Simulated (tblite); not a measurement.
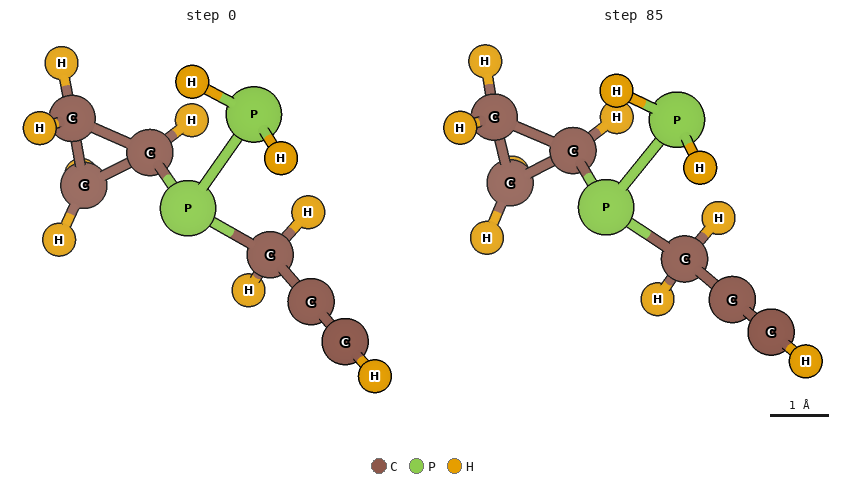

The structure of C6H10P2 before (left) and after (right) a relaxation, at one scale.

Style: ball-and-stick. Shown from a free direction.

Method: tblite 0.8.0, GFN2-xTB geometry optimisation, gas phase. 

What changed between the two?

Answer. The largest move after the best rigid fit is that of an H atom, 0.31 Å. By element the largest moves are H 0.31 Å, C 0.18 Å, P 0.13 Å. Some distances before and after: P–P 2.282 → 2.173 Å, C–P 1.842 → 1.879 Å, C–C 1.218 → 1.197 Å, H–P 1.412 → 1.393 Å. Among the angles between lasting bonds that change: P–P–H 98.3° → 92.8°, C–P–C 100.5° → 96.6°, H–P–H 95.3° → 92.5°. Over 85 geometry steps the energy falls by 0.217 eV.
